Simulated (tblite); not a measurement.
**Run report: C$_{6}$H$_{7}$F$_{3}$O, geometry relaxation (part 1 of 4)**

C$_{6}$H$_{7}$F$_{3}$O, computed with GFN2-xTB geometry optimisation, gas phase (tblite 0.8.0).

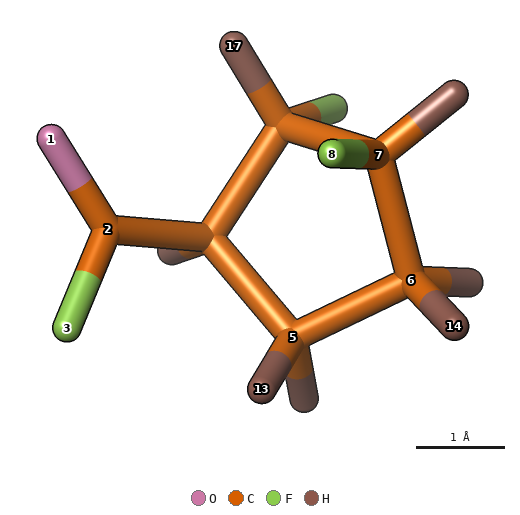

The structure as given in the input (stick view, seen at a tilt; atoms are numbered from 1 in the order of the input). Bond lengths as drawn: C–C 1.50 to 1.53 Å, C–F 1.33 to 1.37 Å, C–H 1.09 to 1.10 Å and C–O 1.24 Å.

## Key numbers

```tsv
quantity	value
outcome	converged
total energy	−944.2162 eV
hardware	1 CPU thread, shared host
peak memory	0.17 GiB
```

## Input file
```
{"job": {"kind": "relax", "xc": "GFN2-xTB", "basis": "xTB"}, "charge": 0, "multiplicity": 1}
O      2.140400     0.176900     1.693900
C      1.640900     0.730400     0.705700
F      1.800800     2.052900     0.639200
C      0.998300     0.021100    -0.452000
C     -0.047100     0.889300    -1.143600
C     -1.396100     0.186400    -0.969100
C     -1.177200    -0.704000     0.236300
F     -1.225000     0.064100     1.365900
C      0.244700    -1.215200     0.046300
F      0.235200    -2.142400    -0.949700
H      1.794700    -0.265100    -1.141700
H      0.178000     0.989200    -2.216300
H     -0.098700     1.904200    -0.724100
H     -2.195700     0.906700    -0.816200
H     -1.623000    -0.405900    -1.851600
H     -1.925300    -1.502600     0.323300
H      0.648000    -1.673900     0.949700
```

The first line tells a small driver script what to run in tblite; the rest is the geometry in Å.

Run as:
```bash
OMP_NUM_THREADS=1 python <driver script> task.json out
```

## Output
```
step      E/eV     max force
  0    -943.89659    4.677
  1    -943.89525    6.655
  2    -944.07927    1.155
  3    -944.09416    0.449
  4    -944.10767    0.425
  5    -944.11232    0.350
  6    -944.11646    0.183
  7    -944.11830    0.153
  8    -944.11993    0.168
  9    -944.12079    0.104
 10    -944.12144    0.075
 11    -944.12199    0.108
 12    -944.12266    0.107
 13    -944.12337    0.080
 14    -944.12415    0.072
 15    -944.12503    0.106
 16    -944.12608    0.141
 17    -944.12722    0.125
 18    -944.12830    0.095
 19    -944.12933    0.081
 20    -944.13050    0.113
 21    -944.13191    0.128
 22    -944.13340    0.100
 23    -944.13485    0.100
 24    -944.13638    0.137
 25    -944.13829    0.161
 26    -944.14074    0.158
 27    -944.14338    0.120
 28    -944.14554    0.092
 29    -944.14716    0.095
 30    -944.14839    0.225
 31    -944.14886    0.176
 32    -944.15052    0.067
 33    -944.15132    0.051
 34    -944.15238    0.056
 35    -944.15299    0.060
 36    -944.15382    0.073
 37    -944.15438    0.062
 38    -944.15484    0.057
 39    -944.15530    0.055
 40    -944.15593    0.068
 41    -944.15665    0.070
 42    -944.15743    0.090
 43    -944.15821    0.086
 44    -944.15899    0.071
 45    -944.15955    0.119
 46    -944.16029    0.091
 47    -944.16108    0.089
 48    -944.16374    0.108
 49    -944.16474    0.121
 50    -944.16713    0.124
 51    -944.16885    0.110
 52    -944.17117    0.124
 53    -944.17377    0.168
 54    -944.17602    0.149
 55    -944.17922    0.139
 56    -944.18175    0.124
 57    -944.18569    0.148
 58    -944.18808    0.152
 59    -944.18934    0.150
 60    -944.19067    0.087
 61    -944.19156    0.062
 62    -944.19254    0.073
 63    -944.19329    0.092
 64    -944.19442    0.101
 65    -944.19555    0.079
 66    -944.19645    0.059
 67    -944.19701    0.090
 68    -944.19766    0.081
 69    -944.19890    0.081
 70    -944.20032    0.104
 71    -944.20161    0.101
 72    -944.20269    0.069
 73    -944.20364    0.081
 74    -944.20461    0.102
 75    -944.20576    0.121
 76    -944.20733    0.096
 77    -944.20852    0.085
 78    -944.20912    0.051
 79    -944.20967    0.069
 80    -944.21009    0.062
 81    -944.21045    0.040
 82    -944.21080    0.041
 83    -944.21116    0.052
 84    -944.21161    0.065
 85    -944.21201    0.044
 86    -944.21233    0.035
 87    -944.21257    0.037
 88    -944.21280    0.049
 89    -944.21309    0.050
 90    -944.21344    0.045
 91    -944.21381    0.046
 92    -944.21410    0.034
 93    -944.21426    0.031
 94    -944.21438    0.035
 95    -944.21450    0.043
 96    -944.21461    0.050
 97    -944.21467    0.037
 98    -944.21471    0.027
 99    -944.21474    0.018
100    -944.21477    0.015
101    -944.21481    0.015
102    -944.21485    0.018
103    -944.21488    0.021
104    -944.21492    0.028
105    -944.21499    0.030
106    -944.21510    0.030
107    -944.21524    0.025
108    -944.21538    0.027
109    -944.21553    0.033
110    -944.21566    0.033
111    -944.21578    0.031
112    -944.21589    0.026
113    -944.21597    0.026
114    -944.21605    0.024
115    -944.21612    0.018
116    -944.21619    0.016
117    -944.21622    0.013
118    -944.21624    0.009
```

## Trajectory as extended XYZ (Å, eV, eV/Å), 48 of the 119 frames kept, from step=0 to step=118
```
17
Properties=species:S:1:pos:R:3:forces:R:3 step=0 energy=-943.89659
O     2.1404    0.1769    1.6939   -1.6850   1.4660  -2.9460
C     1.6409    0.7304    0.7057    2.2260  -2.2080   3.4700
F     1.8008    2.0529    0.6392   -0.3580   0.1330  -0.5230
C     0.9983    0.0211   -0.4520    0.1880   0.6990   0.4830
C    -0.0471    0.8893   -1.1436   -0.2370   0.7330  -0.9300
C    -1.3961    0.1864   -0.9691    0.0300   0.2840  -0.2570
C    -1.1772   -0.7040    0.2363   -0.5060  -0.1500  -0.2180
F    -1.2250    0.0641    1.3659   -0.0490  -0.0340   0.3500
C     0.2447   -1.2152    0.0463   -0.0200   0.1390   0.1000
F     0.2352   -2.1424   -0.9497    0.0260  -0.4850  -0.1820
H     1.7947   -0.2651   -1.1417    0.0900  -0.1090   0.0440
H     0.1780    0.9892   -2.2163   -0.0110   0.0750   0.3110
H    -0.0987    1.9042   -0.7241    0.1500  -0.3140  -0.0320
H    -2.1957    0.9067   -0.8162   -0.0970  -0.0730   0.0980
H    -1.6230   -0.4059   -1.8516   -0.0730  -0.1830   0.0550
H    -1.9253   -1.5026    0.3233    0.1240   0.0390   0.1550
H     0.6480   -1.6739    0.9497    0.2020  -0.0130   0.0240
17
Properties=species:S:1:pos:R:3:forces:R:3 step=3 energy=-944.09416
O     2.1285    0.1799    1.6823   -0.0800  -0.0100  -0.0110
C     1.6672    0.7067    0.7309    0.3070  -0.1950   0.2630
F     1.7904    2.0550    0.6235   -0.1710  -0.1160  -0.2760
C     1.0025    0.0388   -0.4418   -0.0080   0.1040   0.0240
C    -0.0514    0.9041   -1.1594    0.0200   0.1010  -0.0800
C    -1.3957    0.1940   -0.9766   -0.0280   0.1040  -0.0910
C    -1.1868   -0.7034    0.2307   -0.0580   0.0750  -0.0570
F    -1.2272    0.0607    1.3745   -0.0670  -0.1360   0.0930
C     0.2434   -1.2108    0.0459   -0.0130   0.0630  -0.0550
F     0.2368   -2.1542   -0.9516    0.0570  -0.1100   0.0790
H     1.7955   -0.2668   -1.1374   -0.0240   0.0100   0.1470
H     0.1797    0.9930   -2.2147    0.0830   0.1270  -0.1200
H    -0.0944    1.8992   -0.7245    0.0680   0.0730   0.0100
H    -2.1998    0.9050   -0.8133   -0.1150  -0.0150   0.0390
H    -1.6256   -0.4116   -1.8500   -0.0620  -0.1100   0.0270
H    -1.9240   -1.5035    0.3283    0.0000  -0.0180   0.0910
H     0.6539   -1.6739    0.9493    0.0910   0.0540  -0.0830
17
Properties=species:S:1:pos:R:3:forces:R:3 step=5 energy=-944.11232
O     2.1280    0.1743    1.6914    0.1470  -0.0640   0.2480
C     1.6818    0.6973    0.7379   -0.2300   0.0640  -0.2560
F     1.7793    2.0475    0.6048    0.0160  -0.1130  -0.0630
C     1.0022    0.0458   -0.4391   -0.0350  -0.1250   0.0000
C    -0.0503    0.9118   -1.1651    0.0370   0.0200  -0.0160
C    -1.3974    0.2008   -0.9827   -0.0220   0.0030   0.0410
C    -1.1907   -0.6988    0.2267    0.0170  -0.0380   0.0140
F    -1.2320    0.0513    1.3810   -0.0500  -0.0810   0.0140
C     0.2421   -1.2064    0.0423   -0.0090   0.0090  -0.0050
F     0.2408   -2.1621   -0.9463    0.0390   0.0010   0.0740
H     1.7945   -0.2664   -1.1278    0.0370   0.0030   0.0360
H     0.1855    1.0021   -2.2223    0.0590   0.1040  -0.0070
H    -0.0896    1.9039   -0.7242    0.0290   0.0950  -0.0210
H    -2.2078    0.9040   -0.8108   -0.0610   0.0010  -0.0220
H    -1.6299   -0.4189   -1.8478   -0.0300  -0.0120   0.0360
H    -1.9238   -1.5045    0.3343    0.0250   0.0380  -0.0040
H     0.6602   -1.6698    0.9436    0.0300   0.0940  -0.0700
17
Properties=species:S:1:pos:R:3:forces:R:3 step=8 energy=-944.11993
O     2.1315    0.1765    1.6983   -0.0790   0.0590  -0.1360
C     1.6754    0.6888    0.7376    0.0130  -0.0420   0.0900
F     1.7767    2.0336    0.5893    0.0400   0.0170  -0.0230
C     0.9983    0.0402   -0.4398   -0.0050   0.0260  -0.0340
C    -0.0483    0.9175   -1.1677   -0.0240  -0.0040   0.0220
C    -1.3993    0.2049   -0.9819    0.0130   0.0130   0.0170
C    -1.1911   -0.6990    0.2262   -0.0150   0.0010   0.0070
F    -1.2392    0.0392    1.3867   -0.0100  -0.0130   0.0300
C     0.2400   -1.2048    0.0400    0.0000  -0.0300  -0.0010
F     0.2461   -2.1677   -0.9382   -0.0070  -0.0510  -0.0160
H     1.7988   -0.2668   -1.1205    0.0250  -0.0150  -0.0120
H     0.1942    1.0171   -2.2248    0.0080   0.0320   0.0550
H    -0.0840    1.9133   -0.7274    0.0160  -0.0190  -0.0210
H    -2.2165    0.9031   -0.8123    0.0140  -0.0060  -0.0170
H    -1.6346   -0.4223   -1.8422    0.0070   0.0320   0.0260
H    -1.9225   -1.5031    0.3353   -0.0230  -0.0310  -0.0540
H     0.6675   -1.6585    0.9374    0.0290   0.0310   0.0650
17
Properties=species:S:1:pos:R:3:forces:R:3 step=10 energy=-944.12144
O     2.1299    0.1787    1.6958   -0.0490  -0.0410   0.0070
C     1.6703    0.6871    0.7370    0.0510   0.0400  -0.0370
F     1.7798    2.0313    0.5850    0.0120   0.0410  -0.0370
C     0.9969    0.0388   -0.4422    0.0090   0.0160  -0.0010
C    -0.0489    0.9181   -1.1665    0.0010   0.0010   0.0080
C    -1.3990    0.2062   -0.9797    0.0010   0.0090   0.0010
C    -1.1917   -0.6998    0.2270   -0.0110  -0.0070  -0.0010
F    -1.2416    0.0355    1.3895   -0.0030  -0.0250   0.0170
C     0.2396   -1.2066    0.0396    0.0110  -0.0050   0.0050
F     0.2468   -2.1718   -0.9369   -0.0120  -0.0360   0.0170
H     1.8016   -0.2678   -1.1200   -0.0130   0.0010   0.0000
H     0.1967    1.0228   -2.2215   -0.0090   0.0040   0.0050
H    -0.0818    1.9148   -0.7294    0.0060  -0.0100   0.0230
H    -2.2176    0.9028   -0.8140    0.0070   0.0140   0.0080
H    -1.6351   -0.4206   -1.8391    0.0120   0.0090  -0.0030
H    -1.9235   -1.5043    0.3314   -0.0210  -0.0250  -0.0440
H     0.6707   -1.6533    0.9399    0.0070   0.0140   0.0320
17
Properties=species:S:1:pos:R:3:forces:R:3 step=13 energy=-944.12337
O     2.1199    0.1774    1.6929    0.0070   0.0140   0.0590
C     1.6713    0.6897    0.7316   -0.0160   0.0140  -0.0590
F     1.7863    2.0338    0.5739    0.0350  -0.0180  -0.0060
C     0.9965    0.0386   -0.4450    0.0040  -0.0260   0.0080
C    -0.0492    0.9195   -1.1642    0.0190   0.0100  -0.0090
C    -1.3985    0.2088   -0.9767   -0.0030  -0.0080  -0.0020
C    -1.1935   -0.7024    0.2274    0.0160  -0.0180  -0.0160
F    -1.2455    0.0255    1.3952   -0.0170  -0.0500  -0.0200
C     0.2403   -1.2090    0.0405   -0.0060   0.0320   0.0230
F     0.2464   -2.1815   -0.9306    0.0120   0.0280   0.0740
H     1.8029   -0.2690   -1.1199   -0.0250   0.0000  -0.0280
H     0.1981    1.0306   -2.2172   -0.0250  -0.0180  -0.0390
H    -0.0782    1.9157   -0.7274   -0.0090   0.0090   0.0580
H    -2.2180    0.9049   -0.8145    0.0070   0.0200   0.0290
H    -1.6339   -0.4172   -1.8362    0.0090  -0.0040  -0.0250
H    -1.9272   -1.5090    0.3195    0.0210   0.0160  -0.0150
H     0.6752   -1.6442    0.9468   -0.0290   0.0000  -0.0320
17
Properties=species:S:1:pos:R:3:forces:R:3 step=15 energy=-944.12503
O     2.1095    0.1783    1.6928    0.0080   0.1030  -0.0220
C     1.6738    0.6921    0.7247   -0.0260  -0.0610   0.0780
F     1.7953    2.0348    0.5623    0.0570  -0.0500   0.0030
C     0.9967    0.0373   -0.4472   -0.0040   0.0090  -0.0230
C    -0.0481    0.9219   -1.1628   -0.0130   0.0100  -0.0080
C    -1.3982    0.2110   -0.9747    0.0110   0.0050  -0.0170
C    -1.1942   -0.7059    0.2261    0.0020   0.0160  -0.0240
F    -1.2507    0.0118    1.3991   -0.0370  -0.0220  -0.0080
C     0.2405   -1.2084    0.0432   -0.0070   0.0250   0.0080
F     0.2470   -2.1888   -0.9187    0.0350   0.0170   0.0290
H     1.8017   -0.2702   -1.1224   -0.0150  -0.0180  -0.0550
H     0.1970    1.0360   -2.2168   -0.0310  -0.0140  -0.0090
H    -0.0756    1.9166   -0.7202   -0.0120  -0.0180   0.0300
H    -2.2174    0.9086   -0.8120    0.0250  -0.0090   0.0270
H    -1.6318   -0.4145   -1.8357    0.0010   0.0130  -0.0140
H    -1.9291   -1.5126    0.3071    0.0330   0.0050   0.0000
H     0.6769   -1.6360    0.9511   -0.0280  -0.0120   0.0040
17
Properties=species:S:1:pos:R:3:forces:R:3 step=18 energy=-944.12830
O     2.0927    0.1909    1.6967    0.0100   0.0150   0.0230
C     1.6734    0.6925    0.7160    0.0460  -0.0060   0.0580
F     1.8222    2.0306    0.5388    0.0340  -0.0070  -0.0410
C     0.9968    0.0354   -0.4542    0.0100   0.0140   0.0080
C    -0.0477    0.9274   -1.1606   -0.0170  -0.0160   0.0140
C    -1.3963    0.2160   -0.9729   -0.0020   0.0050  -0.0040
C    -1.1957   -0.7105    0.2206   -0.0160   0.0160   0.0060
F    -1.2678   -0.0171    1.4059   -0.0580   0.0570   0.0020
C     0.2408   -1.2045    0.0491    0.0160  -0.0320  -0.0200
F     0.2541   -2.2017   -0.8924    0.0480  -0.0270  -0.0770
H     1.7961   -0.2752   -1.1356   -0.0230  -0.0100  -0.0220
H     0.1897    1.0454   -2.2166   -0.0140   0.0280   0.0320
H    -0.0725    1.9156   -0.7019   -0.0100  -0.0220  -0.0360
H    -2.2127    0.9146   -0.8031    0.0000  -0.0170   0.0050
H    -1.6280   -0.4062   -1.8372   -0.0240   0.0330  -0.0050
H    -1.9279   -1.5200    0.2817    0.0190  -0.0400   0.0020
H     0.6757   -1.6211    0.9617   -0.0210   0.0080   0.0560
17
Properties=species:S:1:pos:R:3:forces:R:3 step=20 energy=-944.13050
O     2.0830    0.2017    1.7032    0.0060  -0.0580   0.0730
C     1.6753    0.6923    0.7135    0.0670   0.0470  -0.0780
F     1.8453    2.0261    0.5191    0.0230   0.0150  -0.0490
C     0.9978    0.0345   -0.4583    0.0160  -0.0400   0.0610
C    -0.0488    0.9298   -1.1580    0.0230  -0.0250   0.0290
C    -1.3951    0.2196   -0.9718   -0.0270  -0.0260   0.0260
C    -1.1977   -0.7129    0.2170    0.0060  -0.0470   0.0140
F    -1.2853   -0.0326    1.4100   -0.0360   0.0480  -0.0530
C     0.2422   -1.2041    0.0518    0.0060  -0.0270   0.0070
F     0.2639   -2.2120   -0.8800    0.0350   0.0230  -0.0370
H     1.7900   -0.2797   -1.1476   -0.0250   0.0160   0.0270
H     0.1830    1.0541   -2.2138    0.0130   0.0360   0.0170
H    -0.0715    1.9132   -0.6918   -0.0100   0.0260  -0.0310
H    -2.2093    0.9174   -0.7961   -0.0400   0.0100  -0.0030
H    -1.6275   -0.3973   -1.8390   -0.0380   0.0200  -0.0140
H    -1.9246   -1.5282    0.2641    0.0100  -0.0330   0.0090
H     0.6722   -1.6100    0.9736   -0.0280   0.0170   0.0020
17
Properties=species:S:1:pos:R:3:forces:R:3 step=23 energy=-944.13485
O     2.0648    0.2190    1.7183   -0.0140   0.0270  -0.0850
C     1.6908    0.6936    0.7060    0.0020  -0.0160  -0.0260
F     1.8928    2.0180    0.4764    0.0640  -0.0220  -0.0150
C     1.0013    0.0295   -0.4575   -0.0230   0.0110   0.0180
C    -0.0488    0.9313   -1.1488   -0.0070   0.0190   0.0230
C    -1.3967    0.2227   -0.9674   -0.0170  -0.0160  -0.0100
C    -1.2015   -0.7232    0.2108   -0.0120  -0.0450  -0.0400
F    -1.3227   -0.0531    1.4077    0.0310  -0.0230  -0.0830
C     0.2450   -1.2060    0.0584   -0.0210   0.0440   0.0420
F     0.2882   -2.2253   -0.8629   -0.0030   0.0810   0.0590
H     1.7754   -0.2862   -1.1655    0.0200   0.0100   0.0670
H     0.1730    1.0742   -2.2050    0.0560  -0.0210   0.0350
H    -0.0716    1.9118   -0.6780   -0.0040   0.0380   0.0220
H    -2.2082    0.9227   -0.7831   -0.0200  -0.0110   0.0080
H    -1.6333   -0.3778   -1.8446   -0.0360  -0.0060  -0.0100
H    -1.9167   -1.5493    0.2354   -0.0180  -0.0320   0.0260
H     0.6612   -1.5896    0.9959    0.0040  -0.0380  -0.0320
```
